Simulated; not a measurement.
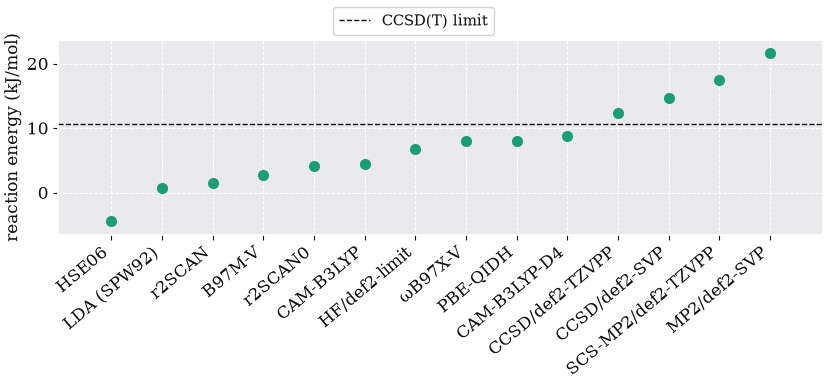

Electronic reaction energy of C₂H₈Cl₂GeSi (Cl[SiH](Cl)C[CH2][GeH3]) + SiH₄O (O[SiH3]) → Si₂H₄OCl₂ (O[SiH2][SiH](Cl)Cl) + C₂H₈Ge (C[CH2][GeH3]) (SMILES in brackets) at several levels (functionals in def2-TZVPP unless a basis is named), isolated molecules at PBE0-D4 triple-zeta geometries, minima by their frequencies, no zero-point or thermal terms. The line is frozen-core CCSD(T) at the basis limit (MP2 extrapolated from triple and quadruple zeta, plus CCSD(T) less MP2 in a smaller set). PBE-QIDH holds a correlation term that converges slowly with the basis, so part of the distance to the limit is basis error. No dispersion term is added to HSE06, r2SCAN, r2SCAN0, CAM-B3LYP and PBE-QIDH. The distance of CCSD/def2-TZVPP, CCSD/def2-SVP, SCS-MP2/def2-TZVPP and MP2/def2-SVP to the limit includes basis error.

What range do the values span, the line included?

From −4.4 kJ/mol (HSE06) to 21.6 kJ/mol (MP2/def2-SVP).

What do zero-point energy and temperature add?

Zero-point change 6.6 kJ/mol; at 298.15 K and 1 bar the CCSD(T) limit plus thermal terms gives an enthalpy of reaction of 17.6 and a free energy of 13.8 kJ/mol (harmonic PBE0-D4 modes, ideal gas).

Known limits of this run: no scalar relativity up to krypton; outer-core shells are correlated without core-valence functions, which makes the correlated values less sure; one conformer of each flexible molecule.
